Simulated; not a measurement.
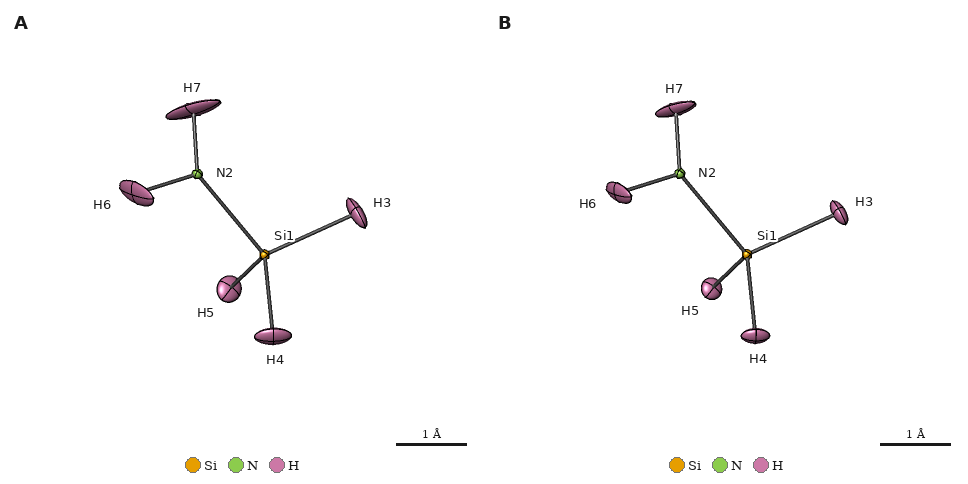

Displacement ellipsoids at the 50 % level, scaled by 0.7, from the internal vibrations of the free molecule (harmonic, no overall translation or rotation; no half-axis is drawn under 0.075 Å). Vibrations computed with RKS PBE0-D4/def2-TZVP. One panel is for 298 K, the other for 600 K.

**Which panel is for 600 K?**

A.

**How much does the mean-square displacement of H6 grow, and why?**

U_eq goes from 0.0449 to 0.0797 Å², a factor of 1.8. Modes below kT (417 cm⁻¹ at 600 K) grow about in proportion to T, and the lowest lies at 174 cm⁻¹; the mean-square amplitude of a mode is its zero-point value times coth(ħω/2kT), which comes close to 1 only above about 3kT.

The PBE0-D4/def2-TZVP vibrational analysis behind this (7 atoms in its input) took 24 s of wall time on 4 threads of AMD EPYC 7R13. The host was shared, and the program was a development build.
